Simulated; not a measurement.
# BHBrF$_{3}$: nudged elastic band

The run: nudged elastic band of BHBrF$_{3}$. Method and program: RHF/def2-SVP.

It belongs to a series of runs on one base structure; here: band between the two ends. Figures and captions count atoms from 1; the log counts them from 0 in places.

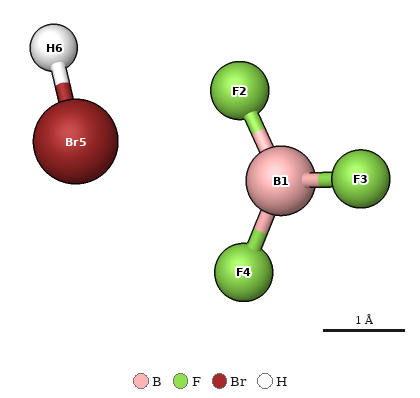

*The starting structure (ball-and-stick view, seen at a tilt; atoms are numbered from 1 in the order of the input).*

### Key numbers

```json
{"quantity": "outcome", "value": "converged"}
{"quantity": "highest image above the start", "value": "2.146 eV"}
{"quantity": "highest image above the end", "value": "1.147 eV"}
{"quantity": "hardware", "value": "1 thread of Arm Neoverse V2, 24 GiB of memory available, shared host"}
{"quantity": "wall time", "value": "3.3 min"}
{"quantity": "peak memory", "value": "0.19 GiB"}
```

### Remarks

Whether the highest image is a saddle point, and of what order, was not checked.

### Input file
```yaml
crystal:
  periodic: [false, false, false]
  atoms:
    - { symbol: B, position_ang: [-0.009188, 0.44641, -0.15657] }
    - { symbol: F, position_ang: [-0.009029, 0.690676, 1.12109] }
    - { symbol: F, position_ang: [1.114301, 0.37938, -0.802315] }
    - { symbol: F, position_ang: [-1.134128, 0.308962, -0.788518] }
    - { symbol: Br, position_ang: [0.101287, -2.875222, 1.082455] }
    - { symbol: H, position_ang: [0.081456, -2.233404, 2.336157] }
basis:
  gaussian: { orbitals: def2-SVP }
hamiltonian:
  xc: hf
neb:
  order_check: false
  images: 5
  f_tol: 0.05
  max_iterations: 60
  final_atoms:
    - { symbol: B, position_ang: [0.0183279, -0.49265304, -0.45980249] }
    - { symbol: F, position_ang: [0.01259012, 0.02010272, 2.05815655] }
    - { symbol: F, position_ang: [1.1195385, 0.17642456, -0.59519323] }
    - { symbol: F, position_ang: [-1.12356883, 0.1063839, -0.58554344] }
    - { symbol: Br, position_ang: [0.07903466, -2.40430291, -0.24274438] }
    - { symbol: H, position_ang: [0.03877665, -0.68915322, 2.61742599] }
  initial_path:
    images:
      - { positions_ang: [[-0.009188, 0.44641, -0.15657], [-0.009029, 0.690676, 1.12109], [1.114301, 0.37938, -0.802315], [-1.134128, 0.308962, -0.788518], [0.101287, -2.875222, 1.082455], [0.081456, -2.233404, 2.336157]] }
      - { positions_ang: [[-0.00633727, 0.30149109, -0.09968196], [-0.00603912, 0.45015864, 1.30857746], [1.12361262, 0.2627411, -0.75023033], [-1.13740638, 0.21512775, -0.7407862], [0.10063956, -2.65842549, 0.95337823], [0.07022958, -1.8542911, 2.1210418]] }
      - { positions_ang: [[-0.00348654, 0.15657219, -0.04279392], [-0.00304923, 0.20964128, 1.49606492], [1.13292424, 0.14610221, -0.69814565], [-1.14068476, 0.12129351, -0.6930544], [0.09999212, -2.44162899, 0.82430146], [0.05900316, -1.4751782, 1.9059266]] }
      - { positions_ang: [[-0.00063581, 0.01165328, 0.01409411], [-5.935e-05, -0.03087608, 1.68355239], [1.14223586, 0.02946331, -0.64606098], [-1.14396314, 0.02745926, -0.6453226], [0.09934468, -2.22483248, 0.69522469], [0.04777675, -1.0960653, 1.6908114]] }
      - { positions_ang: [[0.00568542, -0.15644883, -0.14387142], [0.00415714, -0.01388315, 1.80842044], [1.13467008, 0.07845039, -0.62910506], [-1.13716503, 0.05376748, -0.62539622], [0.09257467, -2.28465596, 0.38256833], [0.04477671, -0.96042794, 1.99968293]] }
      - { positions_ang: [[0.01200666, -0.32455093, -0.30183696], [0.00837363, 0.00310979, 1.9332885], [1.12710429, 0.12743748, -0.61214915], [-1.13036693, 0.08007569, -0.60546983], [0.08580466, -2.34447944, 0.06991197], [0.04177668, -0.82479058, 2.30855446]] }
      - { positions_ang: [[0.0183279, -0.49265304, -0.45980249], [0.01259012, 0.02010272, 2.05815655], [1.1195385, 0.17642456, -0.59519323], [-1.12356883, 0.1063839, -0.58554344], [0.07903466, -2.40430291, -0.24274438], [0.03877665, -0.68915322, 2.61742599]] }
```

Run as:
```bash
dft run input.yaml --threads 1 --pin off --max-ram 2048MiB --backend cpu --events-out ev --progress --plain --runs-dir out
```

### Log
```
Engine: dft, aarch64-unknown-linux-gnu
Functional definition: HF
  exchange = exact_x
  correlation = 0
965 factors; integrals over basis functions are off by at most 4.2e-4 eV
mean field evaluation 1: about -78791.3370 eV, gradient 3.6e1 eV
mean field evaluation 2: about -78791.4670 eV, gradient 3.7e1 eV
mean field evaluation 4: about -78793.9097 eV, gradient 2.2e0 eV
mean field evaluation 8: about -78793.9404 eV, gradient 1.1e-1 eV
mean field -78793.94047546 eV, -2895.6239040220 hartree, gradient 2.9e-5 eV, S^2 0.000000; 0 other end points of the search recorded, 0 dependent functions left out
the calculation of the forces begins
reference -78793.94047546 eV, -2895.6239040220 hartree; 34, 34 occupied and 59, 59 virtual orbitals, 965 factors
964 factors; integrals over basis functions are off by at most 1.0e-3 eV
mean field evaluation 16: about -78792.9196 eV, gradient 2.3e0 eV
mean field -78792.94193859 eV, -2895.5872084688 hartree, gradient 2.2e-5 eV, S^2 0.000000; 0 other end points of the search recorded, 0 dependent functions left out
[... from here on the field's lines of each further geometry are left out, up to the last ...]
NEB iter   1: max|band force component| = 5.858e0 eV/Å  barrier→ = 3.7857 eV  barrier← = 2.7872 eV  Δτ_max = 0.1991 Å  (249 SCF iters)
NEB iter   2: max|band force component| = 5.066e0 eV/Å  barrier→ = 2.2961 eV  barrier← = 1.2975 eV  Δτ_max = 0.1861 Å  (202 SCF iters)
NEB iter   3: max|band force component| = 3.183e0 eV/Å  barrier→ = 2.0854 eV  barrier← = 1.0869 eV  Δτ_max = 0.1305 Å  (177 SCF iters)
NEB iter   4: max|band force component| = 2.016e0 eV/Å  barrier→ = 1.8472 eV  barrier← = 0.8487 eV  Δτ_max = 0.0486 Å  (171 SCF iters)
NEB iter   5: max|band force component| = 9.499e-1 eV/Å  barrier→ = 1.7536 eV  barrier← = 0.7550 eV  Δτ_max = 0.0518 Å  (177 SCF iters)
NEB iter   6: max|band force component| = 5.341e-1 eV/Å  barrier→ = 1.7043 eV  barrier← = 0.7057 eV  Δτ_max = 0.0366 Å  (181 SCF iters)
NEB iter   7: max|band force component| = 2.319e0 eV/Å  barrier→ = 1.6903 eV  barrier← = 0.6918 eV  CI = image 3  Δτ_max = 0.2000 Å  (181 SCF iters)
NEB iter   8: max|band force component| = 6.933e-1 eV/Å  barrier→ = 2.1829 eV  barrier← = 1.1843 eV  CI = image 3  Δτ_max = 0.0323 Å  (181 SCF iters)
NEB iter   9: max|band force component| = 4.353e-1 eV/Å  barrier→ = 2.1508 eV  barrier← = 1.1523 eV  CI = image 3  Δτ_max = 0.2000 Å  (179 SCF iters)
NEB iter  10: max|band force component| = 1.797e1 eV/Å  barrier→ = 2.6478 eV  barrier← = 1.6493 eV  CI = image 1  Δτ_max = 0.0989 Å  (186 SCF iters)
NEB iter  11: max|band force component| = 1.616e1 eV/Å  barrier→ = 2.3181 eV  barrier← = 1.3196 eV  CI = image 1  Δτ_max = 0.1974 Å  (178 SCF iters)
NEB iter  12: max|band force component| = 1.432e1 eV/Å  barrier→ = 1.8589 eV  barrier← = 0.8604 eV  CI = image 4  Δτ_max = 0.1931 Å  (181 SCF iters)
NEB iter  13: max|band force component| = 2.724e0 eV/Å  barrier→ = 2.0069 eV  barrier← = 1.0084 eV  CI = image 4  Δτ_max = 0.1426 Å  (180 SCF iters)
NEB iter  14: max|band force component| = 1.109e0 eV/Å  barrier→ = 2.1516 eV  barrier← = 1.1530 eV  CI = image 4  Δτ_max = 0.1921 Å  (179 SCF iters)
NEB iter  15: max|band force component| = 3.903e0 eV/Å  barrier→ = 2.1721 eV  barrier← = 1.1736 eV  CI = image 4  Δτ_max = 0.1016 Å  (185 SCF iters)
NEB iter  16: max|band force component| = 1.122e0 eV/Å  barrier→ = 2.1492 eV  barrier← = 1.1506 eV  CI = image 4  Δτ_max = 0.1962 Å  (178 SCF iters)
NEB iter  17: max|band force component| = 2.297e0 eV/Å  barrier→ = 2.1488 eV  barrier← = 1.1503 eV  CI = image 4  Δτ_max = 0.0975 Å  (185 SCF iters)
NEB iter  18: max|band force component| = 6.762e-1 eV/Å  barrier→ = 2.1470 eV  barrier← = 1.1485 eV  CI = image 4  Δτ_max = 0.0470 Å  (181 SCF iters)
NEB iter  19: max|band force component| = 4.314e-1 eV/Å  barrier→ = 2.1461 eV  barrier← = 1.1476 eV  CI = image 4  Δτ_max = 0.1702 Å  (182 SCF iters)
NEB iter  20: max|band force component| = 3.081e0 eV/Å  barrier→ = 2.1460 eV  barrier← = 1.1474 eV  CI = image 4  Δτ_max = 0.0889 Å  (187 SCF iters)
NEB iter  21: max|band force component| = 9.678e-1 eV/Å  barrier→ = 2.1459 eV  barrier← = 1.1474 eV  CI = image 4  Δτ_max = 0.1770 Å  (182 SCF iters)
NEB iter  22: max|band force component| = 4.528e0 eV/Å  barrier→ = 2.1459 eV  barrier← = 1.1474 eV  CI = image 4  Δτ_max = 0.0878 Å  (186 SCF iters)
NEB iter  23: max|band force component| = 2.084e0 eV/Å  barrier→ = 2.1459 eV  barrier← = 1.1474 eV  CI = image 4  Δτ_max = 0.1701 Å  (179 SCF iters)
NEB iter  24: max|band force component| = 1.073e0 eV/Å  barrier→ = 2.1459 eV  barrier← = 1.1474 eV  CI = image 4  Δτ_max = 0.0314 Å  (176 SCF iters)
NEB iter  25: max|band force component| = 1.257e-1 eV/Å  barrier→ = 2.1459 eV  barrier← = 1.1474 eV  CI = image 4  Δτ_max = 0.0151 Å  (182 SCF iters)
the calculation of the forces begins
reference -78792.76028738 eV, -2895.5805329102 hartree; 34, 34 occupied and 59, 59 virtual orbitals, 967 factors
967 factors; integrals over basis functions are off by at most 1.6e-3 eV
mean field evaluation 1312: about -78791.7946 eV, gradient 1.1e-4 eV
mean field -78791.79455089 eV, -2895.5450427488 hartree, gradient 2.7e-5 eV, S^2 0.000000; 1 other end points of the search recorded, 0 dependent functions left out
the calculation of the forces begins
reference -78791.79455089 eV, -2895.5450427488 hartree; 34, 34 occupied and 59, 59 virtual orbitals, 967 factors
NEB iter  26: max|band force component| = 3.641e-2 eV/Å  barrier→ = 2.1459 eV  barrier← = 1.1474 eV  CI = image 4  Δτ_max = 0.0000 Å  (470 SCF iters)
```

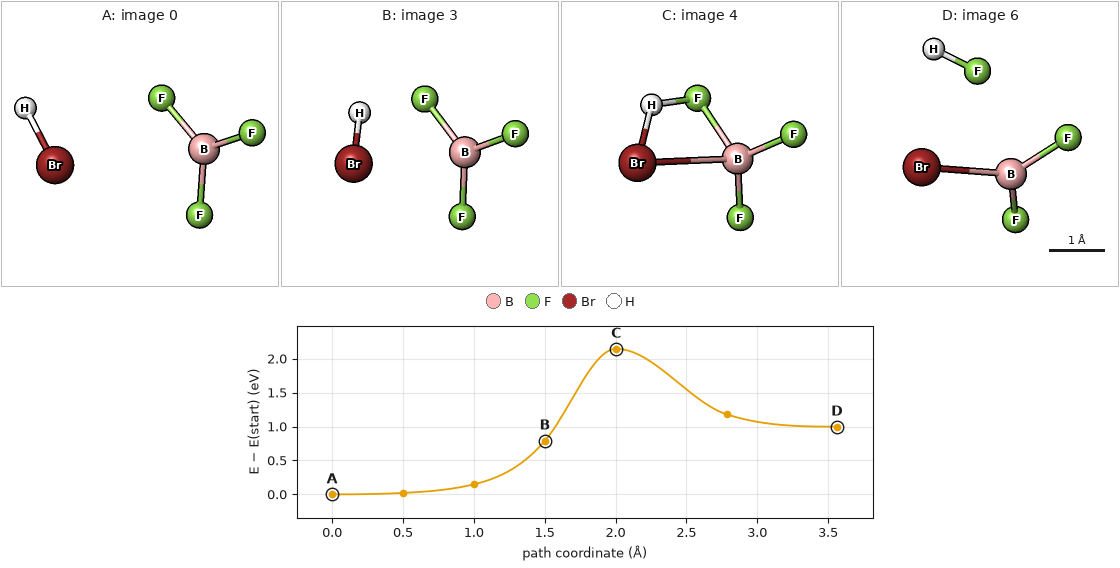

*Images of the last band (counted from 0; ball-and-stick, seen at a tilt) above the energy along the path; the line is a cubic interpolation that uses the forces.*

The highest image is number 4, 2.146 eV above the start and 1.147 eV above the end (the climbing image); the end lies 0.999 eV above the start. The path is 3.56 Å long. The band converged in 26 iterations.

```
Total energy: -78791.79455089 eV, -2895.5450427488 hartree
Atom 0 at     0.011484    -0.173496     0.036223 Å, force     0.000198     0.000198     0.000108 eV/Å
Atom 1 at     0.009587     0.050641     1.518322 Å, force    -0.000108    -0.000058    -0.000123 eV/Å
Atom 2 at     1.137890     0.183296    -0.502864 Å, force    -0.000110    -0.000004    -0.000153 eV/Å
Atom 3 at    -1.137763     0.114954    -0.495499 Å, force     0.000056     0.000013     0.000029 eV/Å
Atom 4 at     0.080107    -2.400602     0.568579 Å, force     0.000012    -0.000170    -0.000040 eV/Å
Atom 5 at     0.043394    -1.057991     1.667536 Å, force    -0.000048     0.000022     0.000180 eV/Å
Dipole moment:    -0.001553     0.085536     0.313577 e Å
this run last wrote the band of iteration 26 to [file]
```

### The last band as extended XYZ (Å, eV, eV/Å)
```
6
Properties=species:S:1:pos:R:3:forces:R:3 image=0 energy=-78793.94047
B    -0.0092    0.4464   -0.1566   -0.0001  -0.0012   0.0012
F    -0.0090    0.6907    1.1211   -0.0001   0.0009  -0.0012
F     1.1143    0.3794   -0.8023   -0.0002   0.0008  -0.0007
F    -1.1341    0.3090   -0.7885    0.0004   0.0009  -0.0006
Br    0.1013   -2.8752    1.0825   -0.0001   0.0009   0.0018
H     0.0815   -2.2334    2.3362    0.0002  -0.0023  -0.0006
6
Properties=species:S:1:pos:R:3:forces:R:3 image=1 energy=-78793.91820
B    -0.0055    0.3478   -0.0768   -0.0372   0.0567  -0.0362
F    -0.0125    0.6013    1.2014    0.0280  -0.0049   0.0037
F     1.1207    0.2766   -0.7148    0.0158   0.0204  -0.0082
F    -1.1298    0.2118   -0.7080   -0.0103   0.0160  -0.0353
Br    0.0860   -2.8214    1.0122    0.0024  -0.0124   0.0453
H     0.0860   -1.8992    2.0783    0.0012  -0.0757   0.0306
6
Properties=species:S:1:pos:R:3:forces:R:3 image=2 energy=-78793.79118
B    -0.0017    0.2429    0.0109   -0.0063   0.1991  -0.0624
F    -0.0024    0.4709    1.2996   -0.0060   0.1842  -0.0844
F     1.1256    0.1919   -0.6248   -0.0067   0.0727  -0.0526
F    -1.1300    0.1243   -0.6141    0.0019   0.0730  -0.0525
Br    0.0907   -2.6976    0.9083    0.0072  -0.2224   0.1183
H     0.0626   -1.6157    1.8125    0.0098  -0.3066   0.1335
6
Properties=species:S:1:pos:R:3:forces:R:3 image=3 energy=-78793.14667
B     0.0052    0.0574    0.0661   -0.0375   1.3131   0.2034
F     0.0036    0.2845    1.3863   -0.0285   0.9675  -0.5705
F     1.1356    0.1317   -0.5611   -0.0046  -0.0442  -0.1213
F    -1.1325    0.0665   -0.5523    0.0050  -0.0442  -0.1238
Br    0.0810   -2.4811    0.7785    0.0154  -0.4292   0.7136
H     0.0519   -1.3423    1.6748    0.0503  -1.7629  -0.1013
6
Properties=species:S:1:pos:R:3:forces:R:3 image=4 energy=-78791.79455
B     0.0115   -0.1735    0.0362    0.0002   0.0002   0.0001
F     0.0096    0.0506    1.5183   -0.0001  -0.0001  -0.0001
F     1.1379    0.1833   -0.5029   -0.0001   0.0000  -0.0002
F    -1.1378    0.1150   -0.4955    0.0001   0.0000   0.0000
Br    0.0801   -2.4006    0.5686    0.0000  -0.0002   0.0000
H     0.0434   -1.0580    1.6675    0.0000   0.0000   0.0002
6
Properties=species:S:1:pos:R:3:forces:R:3 image=5 energy=-78792.76029
B     0.0179   -0.4263   -0.2477    0.0063  -0.2402  -0.2671
F     0.0115    0.0308    1.8405    0.0006   0.0121   0.2747
F     1.1263    0.1918   -0.5107   -0.0092  -0.0192  -0.0267
F    -1.1279    0.1234   -0.5027    0.0102  -0.0187  -0.0267
Br    0.0777   -2.3498    0.1543   -0.0026   0.0479  -0.3224
H     0.0391   -0.8531    2.0587   -0.0053   0.2181   0.3682
6
Properties=species:S:1:pos:R:3:forces:R:3 image=6 energy=-78792.94194
B     0.0183   -0.4927   -0.4598    0.0007   0.0022  -0.0001
F     0.0126    0.0201    2.0582    0.0000   0.0057  -0.0073
F     1.1195    0.1764   -0.5952   -0.0004  -0.0015   0.0017
F    -1.1236    0.1064   -0.5855   -0.0003  -0.0012   0.0014
Br    0.0790   -2.4043   -0.2427   -0.0001  -0.0005  -0.0016
H     0.0388   -0.6892    2.6174    0.0001  -0.0047   0.0058
```
